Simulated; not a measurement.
# Nb3Br2: one candidate structure, part 2 of 4

Where does Nb3Br2 go from the start given, anti-corundum type (R-3c, No. 167)?

DFT PBE, scalar-relativistic, plane waves, PAW. The steps go on from the part before.

**3. Coarse relaxation**

input.yaml

```yaml
crystal:
  lattice:
    - [3.2560131125, 1.879860047, 5.9264328222]
    - [-3.2560131125, 1.879860047, 5.9264328222]
    - [0.0, -3.7597200941, 5.9264328222]
  atoms:
    - { symbol: Nb, position: [0.05625, 0.44375, 0.75] }
    - { symbol: Nb, position: [0.75, 0.05625, 0.44375] }
    - { symbol: Nb, position: [0.44375, 0.75, 0.05625] }
    - { symbol: Nb, position: [0.94375, 0.55625, 0.25] }
    - { symbol: Nb, position: [0.25, 0.94375, 0.55625] }
    - { symbol: Nb, position: [0.55625, 0.25, 0.94375] }
    - { symbol: Br, position: [0.85218, 0.85218, 0.85218] }
    - { symbol: Br, position: [0.64782, 0.64782, 0.64782] }
    - { symbol: Br, position: [0.14782, 0.14782, 0.14782] }
    - { symbol: Br, position: [0.35218, 0.35218, 0.35218] }
basis:
  ecutwfc: 420
kpoints:
  mp_grid: { grid: [3, 3, 3] }
hamiltonian:
  xc: pbe
scf:
  occupations: { method: gaussian, width: 0.1 }
  lower_state_search: "off"
output:
  forces: true
  stress: true
  eigenvalues: true
relax:
  adjacent_minimum: "off"
  f_tol: 0.04
  max_steps: 70
  cell: { stress_tol: 0.4 }
```

The run is started by

```sh
> dft run input.yaml --threads 1 --pin off --max-ram 2560MiB --backend cpu --events-out ev --progress --plain --runs-dir out
```

What it wrote:

```text
Warning: RAYON_NUM_THREADS=1 ignored (pool sized by the plan → 1); use --threads N
Engine: dft, aarch64-unknown-linux-gnu
Pseudopotentials: kind: paw
Pseudopotential: Nb, paw, valence charge 13, recommended cutoff 420 eV (normal), Nb.paw
Pseudopotential: Br, paw, valence charge 7, recommended cutoff 420 eV (normal), Br.paw
Functional definition: PBE
  parameter kappa = 0.804
  parameter beta = 0.06672455060314922
  exchange = pbe_x(kappa = kappa, mu = beta*pi^2/3)
  correlation = pbe_c(beta = beta)
Crystal: 10 atoms, lattice volume = 217.649 Å³
Basis set: ecut = 420 eV, 4219 PW (Γ), exchange–correlation on 96×96×96 points (8 copies of the dense FFT grid, shifted against one another)
Bands: 64, of which v1, the nominal top of the filled ones, is band 53 counted from 1 (52 counted from 0)
Symmetry: 12 space group operations
Space group: R-3c (ITA 167), of the structure as read, at distance tolerance 6.0e-5 Å
k-points: 6 of 27
Non-local potential: Nb, projectors of the file, l = 0: 3, l = 1: 2, l = 2: 2, l = 3: 1
Non-local potential: Br, projectors of the file, l = 0: 2, l = 1: 2, l = 2: 2
PAW form: soft (Blöchl's): semilocal exchange-correlation on the pseudo side does not see the compensation charge
PAW one-centre angular grid: Nb, 590 points (default); XC on 64 Gauss nodes
PAW one-centre angular grid: Br, 110 points (default); XC on 64 Gauss nodes
Initial density: superposition of atomic densities (neutral atoms: chi_scale 0, normalization atom), corrected by the library's trained network
Initial wavefunctions: pseudopotential atomic-orbital guess
Functional: x = pbe(κ = 0.804, μ = 0.2195149727645171), c = pbe(β = 0.06672455060314922)
SCF iter   1: F=—  HF=-38435.592242 eV  |F-HF|=—  |Δ(HF+E_count)|=         —  Δρ=1.02e-2  dr2=3.09e-1  ethr=1.77e-3  ⟨swp⟩=7.0  Hψ=1612  notcnv=0
preconditioner: auto → Kerker (q_TF=auto, 2.420 Å⁻¹)  [metal: Δε(μ)=0.048 eV  Ē_g=6.970 eV  σ=0.100 eV  W_gap=0.26  n_scr=58 (ndim 8)  ℏωp=19.2 eV  f_vac=0.000  D(μ)=14.79/eV (n_scr^D=156)]
SCF iter   2: F=—  HF=-38435.544245 eV  |F-HF|=—  |Δ(HF+E_count)|=   4.80e-2  Δρ=5.16e-3  dr2=7.85e-2  ethr=2.92e-4  ⟨swp⟩=1.5  Hψ=454  notcnv=0
SCF iter   3: F=—  HF=-38435.530734 eV  |F-HF|=—  |Δ(HF+E_count)|=   1.35e-2  Δρ=1.18e-3  dr2=6.19e-3  ethr=7.40e-5  ⟨swp⟩=2.0  Hψ=518  notcnv=0
SCF iter   4: F=—  HF=-38435.529594 eV  |F-HF|=—  |Δ(HF+E_count)|=   1.14e-3  Δρ=2.79e-4  dr2=2.92e-4  ethr=5.84e-6  ⟨swp⟩=2.0  Hψ=523  notcnv=0
SCF iter   5: F=—  HF=-38435.529551 eV  |F-HF|=—  |Δ(HF+E_count)|=   4.29e-5  Δρ=9.33e-5  dr2=3.18e-5  ethr=2.76e-7  ⟨swp⟩=2.0  Hψ=501  notcnv=0
SCF iter   6: F=—  HF=-38435.529604 eV  |F-HF|=—  |Δ(HF+E_count)|=   5.34e-5  Δρ=2.93e-5  dr2=3.43e-6  ethr=3.00e-8  ⟨swp⟩=2.0  Hψ=479  notcnv=0  defer=9
SCF iter   7: F=—  HF=-38435.529604 eV  |F-HF|=—  |Δ(HF+E_count)|=   8.74e-8  Δρ=7.71e-6  dr2=1.41e-7  ethr=3.24e-9  ⟨swp⟩=2.0  Hψ=491  notcnv=0  defer=16
SCF iter   8: F=-38435.529604 eV  HF=-38435.529604 eV  |F-HF|=1.54e-9  |Δ(HF+E_count)|=   4.87e-8  Δρ=2.17e-6  dr2=1.22e-8  ethr=9.43e-11  ⟨swp⟩=11.8  Hψ=1619  notcnv=0
SCF 1 converged in 8 iterations: F = -38435.529604 eV  dr2 = 1.22e-8
relax step   1: F+E_penalty+E_count = -38435.52960447 eV  Δ(F+E_penalty+E_count) = +0.000e0 eV  max|allowed force component| = 4.479e-1 eV/Å  Δτ_max = 0.0000 Å  P = -5.559 GPa  Ω = 217.649 Å³  (8 SCF iters, dr2 threshold 1.00e-7 eV, accepted)
Crystal: 10 atoms, lattice volume = 198.531 Å³
Basis set: ecut = 420 eV, 3907 PW (Γ), exchange–correlation on 96×96×96 points (8 copies of the dense FFT grid, shifted against one another)
Initial density: handed on by an earlier stage of this run
Initial wavefunctions: those handed on with the density
iter 1 solved again at ethr=9.59e-4 eV; its pass at ethr=3.10e-3 eV (dr2=1.02e0 eV) is discarded
SCF iter   1: F=—  HF=-38436.406274 eV  |F-HF|=—  |Δ(HF+E_count)|=         —  Δρ=1.35e-2  dr2=1.02e0  ethr=9.59e-4  ⟨swp⟩=1.0  Hψ=2073  notcnv=0
preconditioner: auto → Kerker (q_TF=auto, 2.457 Å⁻¹)  [metal: Δε(μ)=0.010 eV  Ē_g=7.424 eV  σ=0.100 eV  W_gap=0.06  n_scr=58 (ndim 8)  ℏωp=20.1 eV  f_vac=0.000  D(μ)=11.90/eV (n_scr^D=118)]
SCF iter   2: F=—  HF=-38436.231768 eV  |F-HF|=—  |Δ(HF+E_count)|=   1.75e-1  Δρ=8.05e-3  dr2=4.07e-1  ethr=9.59e-4  ⟨swp⟩=1.0  Hψ=384  notcnv=0
SCF iter   3: F=—  HF=-38436.123935 eV  |F-HF|=—  |Δ(HF+E_count)|=   1.08e-1  Δρ=1.53e-3  dr2=6.79e-3  ethr=3.84e-4  ⟨swp⟩=2.0  Hψ=600  notcnv=0
SCF iter   4: F=—  HF=-38436.122978 eV  |F-HF|=—  |Δ(HF+E_count)|=   9.57e-4  Δρ=4.33e-4  dr2=1.05e-3  ethr=6.40e-6  ⟨swp⟩=2.2  Hψ=553  notcnv=0
SCF iter   5: F=—  HF=-38436.122835 eV  |F-HF|=—  |Δ(HF+E_count)|=   1.43e-4  Δρ=1.35e-4  dr2=5.97e-5  ethr=9.89e-7  ⟨swp⟩=2.0  Hψ=539  notcnv=0
SCF iter   6: F=—  HF=-38436.122894 eV  |F-HF|=—  |Δ(HF+E_count)|=   5.86e-5  Δρ=3.56e-5  dr2=3.31e-6  ethr=5.63e-8  ⟨swp⟩=2.0  Hψ=542  notcnv=0
SCF iter   7: F=-38436.122895 eV  HF=-38436.122895 eV  |F-HF|=1.89e-8  |Δ(HF+E_count)|=   8.15e-7  Δρ=8.05e-6  dr2=1.45e-7  ethr=9.43e-10  ⟨swp⟩=8.0  Hψ=1656  notcnv=0
SCF 2 converged in 7 iterations: F = -38436.122895 eV  dr2 = 1.45e-7
relax step   2: F+E_penalty+E_count = -38436.12289482 eV  Δ(F+E_penalty+E_count) = -5.933e-1 eV  max|allowed force component| = 9.273e-1 eV/Å  Δτ_max = 0.1178 Å  P = +4.827 GPa  Ω = 198.531 Å³  energy of the carried Pulay correction = +2.089e-3 eV  (7 SCF iters, dr2 threshold 1.00e-6 eV, accepted)
Crystal: 10 atoms, lattice volume = 196.130 Å³
Basis set: ecut = 420 eV, 3839 PW (Γ), exchange–correlation on 96×96×96 points (8 copies of the dense FFT grid, shifted against one another)
iter 1 solved again at ethr=1.52e-3 eV; its pass at ethr=3.10e-3 eV (dr2=1.61e0 eV) is discarded
SCF iter   1: F=—  HF=-38437.894936 eV  |F-HF|=—  |Δ(HF+E_count)|=         —  Δρ=1.77e-2  dr2=1.61e0  ethr=1.52e-3  ⟨swp⟩=1.2  Hψ=2187  notcnv=0
preconditioner: auto → Kerker (q_TF=auto, 2.462 Å⁻¹)  [metal: Δε(μ)=0.062 eV  Ē_g=7.385 eV  σ=0.100 eV  W_gap=0.32  n_scr=58 (ndim 8)  ℏωp=20.2 eV  f_vac=0.000  D(μ)=10.85/eV (n_scr^D=112)]
SCF iter   2: F=—  HF=-38437.623021 eV  |F-HF|=—  |Δ(HF+E_count)|=   2.72e-1  Δρ=1.05e-2  dr2=6.44e-1  ethr=1.52e-3  ⟨swp⟩=1.0  Hψ=384  notcnv=0
SCF iter   3: F=—  HF=-38437.449330 eV  |F-HF|=—  |Δ(HF+E_count)|=   1.74e-1  Δρ=2.18e-3  dr2=1.49e-2  ethr=6.08e-4  ⟨swp⟩=2.0  Hψ=600  notcnv=0
SCF iter   4: F=—  HF=-38437.446863 eV  |F-HF|=—  |Δ(HF+E_count)|=   2.47e-3  Δρ=5.52e-4  dr2=1.36e-3  ethr=1.40e-5  ⟨swp⟩=2.0  Hψ=528  notcnv=0
SCF iter   5: F=—  HF=-38437.446815 eV  |F-HF|=—  |Δ(HF+E_count)|=   4.74e-5  Δρ=1.82e-4  dr2=9.29e-5  ethr=1.29e-6  ⟨swp⟩=2.0  Hψ=532  notcnv=0
SCF iter   6: F=—  HF=-38437.446905 eV  |F-HF|=—  |Δ(HF+E_count)|=   8.99e-5  Δρ=4.93e-5  dr2=6.15e-6  ethr=8.77e-8  ⟨swp⟩=2.0  Hψ=522  notcnv=0
SCF iter   7: F=-38437.446908 eV  HF=-38437.446908 eV  |F-HF|=5.81e-8  |Δ(HF+E_count)|=   2.72e-6  Δρ=1.09e-5  dr2=2.31e-7  ethr=9.43e-10  ⟨swp⟩=8.3  Hψ=1677  notcnv=0
the search or the solves at the SCF's close seem to have found levels that the self-consistency loop had missed (the run counts 1). By its estimate they hold under 1e-12 electrons; where the run keeps them, the occupations were computed again with them
SCF 3 converged in 7 iterations: F = -38437.446908 eV  dr2 = 2.31e-7
relax step   3: F+E_penalty+E_count = -38437.44690780 eV  Δ(F+E_penalty+E_count) = -1.324e0 eV  max|allowed force component| = 1.426e0 eV/Å  Δτ_max = 0.1867 Å  P = +5.365 GPa  Ω = 196.130 Å³  energy of the carried Pulay correction = +2.365e-3 eV  (7 SCF iters, dr2 threshold 1.00e-6 eV, accepted)
[... 12 lines left out ...]
relax step   4: F+E_penalty+E_count = -38438.87613320 eV  Δ(F+E_penalty+E_count) = -1.429e0 eV  max|allowed force component| = 1.601e0 eV/Å  Δτ_max = 0.1853 Å  P = +5.293 GPa  Ω = 192.676 Å³  energy of the carried Pulay correction = +2.768e-3 eV  (7 SCF iters, dr2 threshold 1.00e-6 eV, accepted)
[... 10 lines left out ...]
relax step   5: F+E_penalty+E_count = -38440.05058525 eV  Δ(F+E_penalty+E_count) = -1.174e0 eV  max|allowed force component| = 7.843e-1 eV/Å  Δτ_max = 0.1948 Å  P = +0.514 GPa  Ω = 195.020 Å³  energy of the carried Pulay correction = +2.493e-3 eV  (6 SCF iters, dr2 threshold 1.00e-6 eV, accepted)
[... 11 lines left out ...]
relax step   6: F+E_penalty+E_count = -38440.27058028 eV  Δ(F+E_penalty+E_count) = -2.200e-1 eV  max|allowed force component| = 3.979e-1 eV/Å  Δτ_max = 0.1698 Å  P = +2.833 GPa  Ω = 189.254 Å³  energy of the carried Pulay correction = +3.173e-3 eV  (6 SCF iters, dr2 threshold 1.00e-6 eV, accepted)
[... 11 lines left out ...]
relax step   7: F+E_penalty+E_count = -38440.35852022 eV  Δ(F+E_penalty+E_count) = -8.794e-2 eV  max|allowed force component| = 2.029e-1 eV/Å  Δτ_max = 0.0553 Å  P = -2.103 GPa  Ω = 195.979 Å³  energy of the carried Pulay correction = +2.382e-3 eV  (6 SCF iters, dr2 threshold 1.00e-6 eV, accepted)
[... 12 lines left out ...]
relax step   8: F+E_penalty+E_count = -38440.39182289 eV  Δ(F+E_penalty+E_count) = -3.330e-2 eV  max|allowed force component| = 2.102e-2 eV/Å  Δτ_max = 0.0111 Å  P = -0.059 GPa  Ω = 192.803 Å³  energy of the carried Pulay correction = +2.753e-3 eV  (6 SCF iters, dr2 threshold 1.00e-6 eV, accepted)
Basis set: ecut = 420 eV, 3771 PW (Γ), exchange–correlation on 90×90×90 points (8 copies of the dense FFT grid, shifted against one another)
Initial wavefunctions: pseudopotential atomic-orbital guess (no wavefunctions were taken with the density)
iter 1 solved again at ethr=3.79e-7 eV; its pass at ethr=3.10e-3 eV (dr2=4.02e-4 eV) is discarded
SCF iter   1: F=—  HF=-38440.391389 eV  |F-HF|=—  |Δ(HF+E_count)|=         —  Δρ=1.59e-4  dr2=4.93e-6  ethr=3.79e-7  ⟨swp⟩=4.0  Hψ=2666  notcnv=0
preconditioner: auto → Kerker (q_TF=auto, 2.469 Å⁻¹)  [metal: Δε(μ)=0.097 eV  Ē_g=7.124 eV  σ=0.100 eV  W_gap=0.45  n_scr=50 (ndim 8)  ℏωp=20.4 eV  f_vac=0.000  D(μ)=8.46/eV (n_scr^D=64)]
SCF iter   2: F=—  HF=-38440.391169 eV  |F-HF|=—  |Δ(HF+E_count)|=   2.20e-4  Δρ=8.24e-5  dr2=1.26e-6  ethr=4.65e-9  ⟨swp⟩=2.0  Hψ=528  notcnv=0
SCF iter   3: F=—  HF=-38440.391177 eV  |F-HF|=—  |Δ(HF+E_count)|=   8.07e-6  Δρ=4.48e-6  dr2=7.47e-9  ethr=1.19e-9  ⟨swp⟩=2.0  Hψ=658  notcnv=0
iter 4 did not close the SCF: its close was put off for the readings that it lacked (scf_convergence_deferred on its scf_iter line)
SCF iter   4: F=-38440.391177 eV  HF=-38440.391177 eV  |F-HF|=2.91e-11  |Δ(HF+E_count)|=   1.40e-8  Δρ=4.50e-7  dr2=2.80e-10  ethr=7.05e-12  ⟨swp⟩=2.0  Hψ=685  notcnv=0
iter 5 did not close the SCF: its close was put off for the readings that it lacked (scf_convergence_deferred on its scf_iter line)
SCF iter   5: F=-38440.391177 eV  HF=-38440.391177 eV  |F-HF|=7.28e-12  |Δ(HF+E_count)|=  8.73e-11  Δρ=9.13e-8  dr2=2.17e-11  ethr=1.00e-12  ⟨swp⟩=1.0  Hψ=384  notcnv=0
SCF iter   6: F=-38440.391177 eV  HF=-38440.391177 eV  |F-HF|=1.46e-11  |Δ(HF+E_count)|=  1.46e-11  Δρ=2.12e-8  dr2=9.12e-13  ethr=1.00e-12  ⟨swp⟩=3.0  Hψ=1038  notcnv=0
SCF 9 converged in 6 iterations: F = -38440.391177 eV  dr2 = 9.12e-13
relax step   9: F+E_penalty+E_count = -38440.39117727 eV  Δ(F+E_penalty+E_count) = +6.456e-4 eV  max|allowed force component| = 2.110e-2 eV/Å  Δτ_max = 0.0000 Å  P = -0.060 GPa  Ω = 192.803 Å³  stress off target by 1.68e-1 GPa  SCF on the basis re-selected at this cell (its energy is not comparable with the rows above)  (6 SCF iters)
basis re-selected at this cell: Δ(F+E_penalty+E_count) = +6.456e-4 eV, ΔP = -0.001 GPa vs the last step (what re-selecting the basis moved, of the pressure what is left beyond the Pulay correction that the steps carried, after the strain that the cell walked since its last selection, with what the two solves' SCF thresholds leave and, on support functions, any second-order correction that the steps lacked; it is no measure of the basis error at this ecutwfc). The dense FFT grid was sized anew with the basis: this SCF ran on 45×45×45 points, the steps before it on 48×48×48, so part of this shift can come from that change (see relax.cell in the input reference). This SCF's stress stands 1.68e-1 GPa from its target on what of the cell is left free (relax.cell.stress_tol is 4.00e-1 GPa) and its largest allowed force component is 2.11e-2 eV/Å (relax.f_tol is 4.00e-2 eV/Å): within both
SCF converged after 6 iterations
Free energy (F): -38440.391177 eV
Harris-Foulkes:  -38440.391177 eV  (|F-HF|=1.46e-11)
Internal energy: -38440.348888 eV  (E = F + TS)
E sigma→0 (E₀):  -38440.370032 eV
Entropy (-TS):   -0.042290 eV (-4.229 meV/atom)
Fermi energy:    14.890267 eV
--- Per-component energies (eV) ---
  E_band       = -555.244714
  E_kinetic    = 2904.144658
  E_local      = -5759.457037  (includes V_loc(G=0)·N_el)
  E_nonlocal   = 1009.161081
  E_hartree    = 1836.583671
  E_xc         = -2106.971213
  E_vxc        = -1688.408406  (∫ρ·V_xc dr)
  E_paw        = -27431.031678  (= ΣΔE_a)
  E_vpaw       = -693.852410  (= ΣTr[D̂ρ^β])
  E_aug_tail   = 0.000052  (compensation charges beyond the density's cutoff)
  E_ewald      = -8892.778422
  E_smearing   = -0.042290  (= −TS)
  E_closure    = -0.000000  (closes the sum)
  Σ components = -38440.391177   (vs F -38440.391177, Δ=0.00e0)
--- Forces (eV/Å), atoms counted from 1 ---
  atom   1  Nb     0.01108059     0.00000000     0.00000000
  atom   2  Nb    -0.00554029     0.00959607     0.00000000
  atom   3  Nb    -0.00554029    -0.00959607    -0.00000000
  atom   4  Nb    -0.01108059     0.00000000    -0.00000000
  atom   5  Nb     0.00554029    -0.00959607    -0.00000000
  atom   6  Nb     0.00554029     0.00959607     0.00000000
  atom   7  Br     0.00000000    -0.00000000     0.02110204
  atom   8  Br     0.00000000     0.00000000    -0.02110204
  atom   9  Br    -0.00000000     0.00000000    -0.02110204
  atom  10  Br    -0.00000000    -0.00000000     0.02110204
  max |Σ_I F_I| component: 3.70e-17 eV/Å
--- Stress (GPa, compression-positive) ---
       -0.006165      -0.000000       0.000000
       -0.000000      -0.006165       0.000000
        0.000000       0.000000      -0.167809
  P = ⅓ Tr σ = -0.0600 GPa (-0.600 kbar)
--- Band table (eV; the first three rows and the last of 6) ---
  k-point 0: bands = ["-40.3130", "-40.2588", "-40.2588", "-40.2479", "-40.2201", "-40.2201", "-16.7783", "-16.6994", "-16.6739", "-16.6739", "-16.6264", "-16.4908", "-16.4908", "-16.3159", "-16.3159", "-16.3015", "-16.2673", "-16.2673", "-16.2659", "-16.2659", "-16.2590", "-16.1352", "-16.1352", "-16.1071", "-3.8516", "-3.4011", "-2.9811", "-2.9210", "7.0632", "7.3120", "7.3120", "7.4424", "7.8397", "7.8397", "8.0749", "8.0749", "8.2798", "8.2798", "8.6795", "9.1294", "12.4201", "12.4390", "12.4390", "13.1299", "13.1299", "13.4010", "13.4339", "13.6703", "13.6703", "13.7549", "13.7549", "13.9699", "15.1407", "15.1655", "15.1655", "15.5790", "15.7967", "15.7967", "15.9435", "15.9435", "16.8522", "16.9232", "16.9232", "16.9991"]
  k-point 1: bands = ["-40.3021", "-40.2780", "-40.2511", "-40.2394", "-40.2257", "-40.2224", "-16.7443", "-16.6935", "-16.6872", "-16.6686", "-16.5602", "-16.4482", "-16.4393", "-16.3646", "-16.3447", "-16.3331", "-16.3057", "-16.2937", "-16.2552", "-16.2357", "-16.2339", "-16.2271", "-16.1281", "-16.1176", "-3.6937", "-3.4673", "-2.9912", "-2.9612", "6.8840", "7.0446", "7.2594", "7.2627", "7.6820", "7.7605", "7.9268", "8.0982", "8.3234", "8.3368", "9.1852", "9.2620", "12.3027", "12.3445", "12.8165", "13.0697", "13.3836", "13.5201", "13.5544", "13.7529", "13.9725", "14.3260", "14.6006", "14.6832", "14.7263", "14.7952", "15.1005", "15.5924", "15.6135", "15.9092", "16.1127", "16.2171", "16.3792", "16.6539", "16.8056", "16.9916"]
  k-point 2: bands = ["-40.2991", "-40.2688", "-40.2575", "-40.2377", "-40.2353", "-40.2204", "-16.7409", "-16.6820", "-16.6650", "-16.5714", "-16.5651", "-16.4766", "-16.4217", "-16.3816", "-16.3566", "-16.3359", "-16.3178", "-16.2940", "-16.2609", "-16.2512", "-16.2291", "-16.2154", "-16.1996", "-16.1253", "-3.6304", "-3.4433", "-3.0433", "-2.9644", "6.7688", "6.8070", "7.0503", "7.4269", "7.7336", "7.8874", "7.9627", "8.0391", "8.3125", "8.3862", "9.1253", "9.3974", "12.4116", "12.4978", "12.9589", "13.1347", "13.4606", "13.4951", "13.6026", "13.7812", "13.9427", "14.2139", "14.4759", "14.6613", "14.7422", "15.0432", "15.2795", "15.3539", "15.7783", "15.9147", "16.0722", "16.0972", "16.2850", "16.7107", "16.7493", "16.8353"]
  k-point 5: bands = ["-40.2838", "-40.2833", "-40.2514", "-40.2405", "-40.2323", "-40.2276", "-16.7084", "-16.7038", "-16.5719", "-16.5669", "-16.5607", "-16.4321", "-16.4172", "-16.4038", "-16.4016", "-16.3423", "-16.3209", "-16.2993", "-16.2466", "-16.2390", "-16.2380", "-16.2288", "-16.2106", "-16.2078", "-3.4941", "-3.4805", "-3.0470", "-3.0297", "6.5677", "6.7636", "7.1283", "7.2215", "7.6753", "7.9619", "8.0218", "8.2188", "8.2687", "8.3047", "9.2742", "9.3945", "12.6382", "12.7182", "12.9765", "13.0930", "13.4719", "13.4809", "13.5812", "13.7054", "13.8786", "14.0411", "14.3772", "14.7422", "14.8199", "14.9815", "15.4387", "15.4602", "15.8883", "16.1753", "16.2568", "16.3095", "16.4548", "16.4660", "16.6409", "16.9548"]
--- Relaxed structure (8 steps of the walk, 8 accepted, 1 SCFs on fresh bases) ---
  F+E_penalty+E_count = -38440.39117727 eV   max|allowed force component| = 2.110e-2 eV/Å   (the final SCF, on the basis selected at the relaxed cell)
  cell:  # Å, volume = 192.8026 Å³
    - [3.4501809083005135, 1.9919628761470602, 4.675612756321697]
    - [-3.4501809083005135, 1.9919628761470602, 4.675612756321697]
    - [1.4520154299233334e-33, -3.9839257523335676, 4.675612756304892]
  atoms:
    - { symbol: Nb, position: [0.0041811893629726815, 0.4958188106370274, 0.75] }
    - { symbol: Nb, position: [0.75, 0.0041811893629726815, 0.4958188106370273] }
    - { symbol: Nb, position: [0.4958188106370275, 0.7500000000000002, 0.0041811893629726815] }
    - { symbol: Nb, position: [0.9958188106370274, 0.5041811893629727, 0.24999999999999994] }
    - { symbol: Nb, position: [0.25, 0.9958188106370275, 0.5041811893629727] }
    - { symbol: Nb, position: [0.5041811893629726, 0.2499999999999999, 0.9958188106370272] }
    - { symbol: Br, position: [0.8949928953517781, 0.8949928953517781, 0.8949928953517778] }
    - { symbol: Br, position: [0.6050071046482223, 0.6050071046482223, 0.6050071046482222] }
    - { symbol: Br, position: [0.10500710464822219, 0.10500710464822219, 0.10500710464822219] }
    - { symbol: Br, position: [0.3949928953517779, 0.3949928953517779, 0.3949928953517779] }
```

It took 58 s on 1 thread of Arm Neoverse V1, shared host; peak memory 0.48 GiB.

Relaxation path:

| step | E - E(step 1) (eV/cell) | largest force component (eV/Å) | pressure (GPa) | volume (Å³) |
| --- | --- | --- | --- | --- |
| 1 | 0.0000 | 0.4479 | -5.56 | 217.65 |
| 2 | -0.5933 | 0.9273 | 4.83 | 198.53 |
| 3 | -1.9173 | 1.4262 | 5.37 | 196.13 |
| 4 | -3.3465 | 1.6011 | 5.29 | 192.68 |
| 5 | -4.5210 | 0.7843 | 0.51 | 195.02 |
| 6 | -4.7410 | 0.3979 | 2.83 | 189.25 |
| 7 | -4.8289 | 0.2029 | -2.10 | 195.98 |
| 8 | -4.8622 | 0.0210 | -0.06 | 192.80 |
| 9 | -4.8616 | 0.0211 | -0.06 | 192.80 |

Step 1 is the start. Step 9 repeats the geometry before it on a plane-wave basis chosen anew for that cell, so its energy need not be comparable with the rows above.

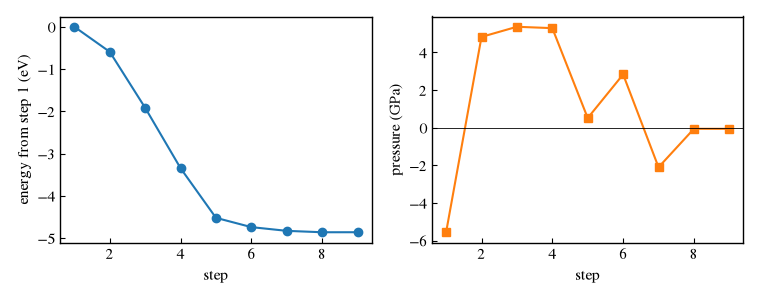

Energy and pressure along the relaxation.

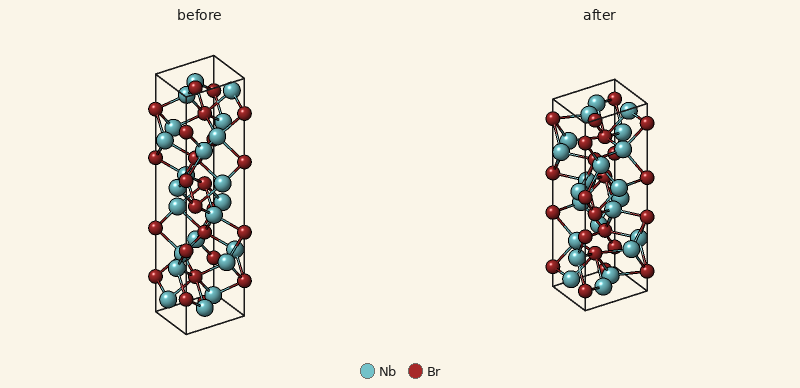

The structure before (left) and after (right) the relaxation, drawn at the same scale.

Lengths and angles in the start's conventional setting:

|  | before | after | change |
| --- | --- | --- | --- |
| a (Å) | 6.512 | 6.900 | +6.0 % |
| b (Å) | 6.512 | 6.900 | +6.0 % |
| c (Å) | 17.779 | 14.027 | -21.1 % |
| volume (Å³/atom) | 21.76 | 19.28 | -11.4 % |
| shortest distance (Å) | 2.538 | 2.634 | +3.8 % |
| space group (0.01 Å) | R-3c | R-3c | same |

Forces and stress were held to the start's 12 operations: a distortion of lower symmetry was not tested.

[end of part 2 of 4]
